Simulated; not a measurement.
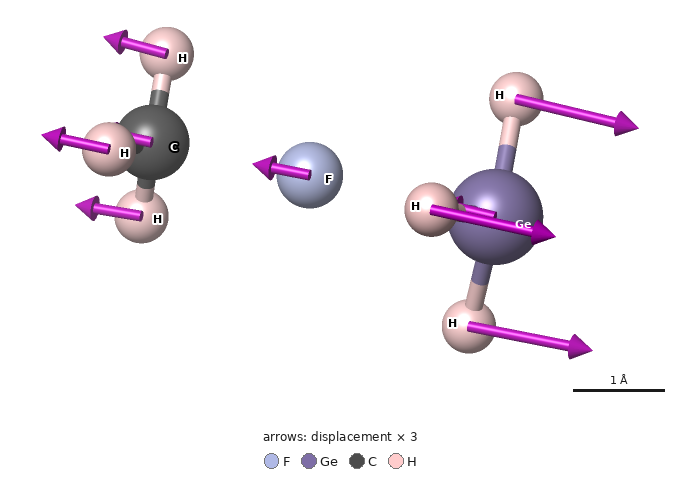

A constrained relaxation of CH6FGe (multiplicity 2). The starting structure is drawn; purple arrows show the displacements, magnified 3 times. The two geometries are superimposed by the best rigid fit.

Style: ball-and-stick. Shown at a tilt.

The reaction that was planned forms F1–C3 and breaks F1–Ge2 (atoms numbered from 1 in input order).

These are results of an electronic-structure code, UKS PBE0-D4/def2-SVP, not measurements.

Input file:
```yaml
crystal:
  periodic: [false, false, false]
  atoms:
    - {symbol: F, position_ang: [-0.010900, -0.010200, 0.011000]}
    - {symbol: Ge, position_ang: [-0.781400, 1.884800, -0.804400]}
    - {symbol: C, position_ang: [0.672000, -1.610900, 0.685500]}
    - {symbol: H, position_ang: [0.410900, 2.387100, -0.029400]}
    - {symbol: H, position_ang: [-1.973300, 1.430500, 0.001600]}
    - {symbol: H, position_ang: [-0.497800, 1.134700, -2.081400]}
    - {symbol: H, position_ang: [1.571500, -1.218600, 1.114300]}
    - {symbol: H, position_ang: [0.745400, -2.142400, -0.241300]}
    - {symbol: H, position_ang: [-0.136700, -1.855000, 1.344200]}
basis:
  gaussian: {orbitals: def2-SVP}
magnetization: {spin_polarized: true, initial_magnetization: 1}
hamiltonian: {xc: pbe0, dispersion: d4}
relax: {f_tol: 0.04, max_steps: 150, escape_saddle: false, constraints: [{distance: [0, 2]}, {distance: [0, 1]}]}
```

Run as
```bash
dft run in.yaml --threads 8 --pin off --events-out ev --progress --plain --max-ram 19148MiB
```

Which element moves most?

Answer. Hydrogen: up to 0.49 Å, against 0.23 Å for fluorine.

What happened in the run?

Answer. Over 4 geometry steps the energy falls by 52.3 kJ/mol. Largest force component left free by the constraints: 0.63 eV/Å at the start, 0.036 eV/Å at the end. The largest moves after the best rigid fit, 0.49 Å, are those of H4, H5 and H6. Largest moves by element: H 0.49 Å, F 0.23 Å, C 0.23 Å, Ge 0.23 Å. Near-neighbour distances that change, for instance: Ge2–H4 1.508 → 1.539 Å, C3–H7 1.071 → 1.090 Å. Among the angles between lasting bonds that change: H4–Ge2–H5 116.8° → 112.0°. Cost: 6.5 s on 8 threads of Arm Neoverse V1, on a shared host.
